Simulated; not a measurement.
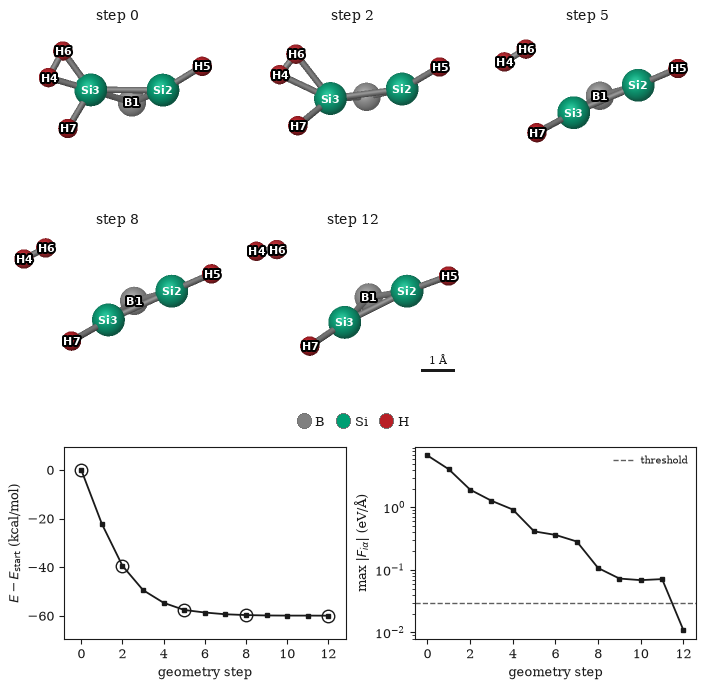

Frames of a relaxation of BSi2H4 (multiplicity 2), marked on the history of the run. The picture is a ball-and-stick view, seen at a tilt.

All numbers below come from an electronic-structure code, UKS PBE-D4/def2-SVP.

Input
```yaml
crystal:
  periodic: [false, false, false]
  atoms:
    - {symbol: B, position_ang: [-1.026413, -0.590436, -0.306421]}
    - {symbol: Si, position_ang: [0.059827, 0.719715, -1.168092]}
    - {symbol: Si, position_ang: [0.658742, -0.161095, 0.797873]}
    - {symbol: H, position_ang: [1.277848, -0.203461, 2.075101]}
    - {symbol: H, position_ang: [-0.080901, 1.986248, -1.946694]}
    - {symbol: H, position_ang: [0.681907, 0.558852, 2.101890]}
    - {symbol: H, position_ang: [1.696848, -1.229844, 0.794686]}
basis:
  gaussian: {orbitals: def2-SVP}
magnetization: {spin_polarized: true, initial_magnetization: 1}
hamiltonian: {xc: pbe, dispersion: d4}
relax: {f_tol: 0.03, max_steps: 250}
```

Launched with:
```bash
dft run in.yaml --threads 2 --pin off --events-out ev --progress --plain --max-ram 4352MiB
```

Question: What happens along the run?

Answer: The atom that moves furthest after the best rigid fit is H4 (1.26 Å). By element the largest moves are H 1.26 Å, Si 1.06 Å, B 0.29 Å. Among the contacts that change: Si3–H4 1.420 → 3.538 Å, Si3–H6 1.490 → 3.085 Å, H4–H6 0.968 → 0.770 Å, B1–Si3 2.060 → 1.935 Å. Bonds break, among them: Si3–H4 (1.42 → 3.54 Å), Si3–H6 (1.49 → 3.08 Å). Bond angles that change, for instance: B1–Si3–H7 114.8° → 152.3°, Si2–Si3–H7 117.9° → 151.7°, B1–Si2–H5 139.8° → 152.4°. After 12 geometry steps the energy has fallen by 59.9 kcal/mol. Largest force component: 6.8 eV/Å at the start, 0.011 eV/Å at the end. From step 0 to 2: H7 moves most (0.32 Å), energy −39.4 kcal/mol. From step 2 to 5: Si and H atoms move most (0.51 Å), energy −18.1 kcal/mol. From step 5 to 8: H4 moves most (0.40 Å), energy −2.10 kcal/mol. From step 8 to 12: H4 moves most (0.27 Å), energy −0.25 kcal/mol.

| step | E − E(0), kcal/mol | largest force component, eV/Å |
| --- | --- | --- |
| 0 | 0.00 | 6.7516 |
| 1 | -22.18 | 4.0664 |
| 2 | -39.41 | 1.9194 |
| 3 | -49.39 | 1.2758 |
| 4 | -54.61 | 0.9233 |
| 5 | -57.55 | 0.4134 |
| 6 | -58.60 | 0.3628 |
| 7 | -59.32 | 0.2846 |
| 8 | -59.65 | 0.1073 |
| 9 | -59.81 | 0.0727 |
| 10 | -59.86 | 0.0686 |
| 11 | -59.87 | 0.0713 |
| 12 | -59.90 | 0.0109 |

Cost: a run of the calculation behind this (7 atoms in its input) took 17 s of wall time on 2 threads of Arm Neoverse V2. The host was shared, so the time is rough. The program was a development build.
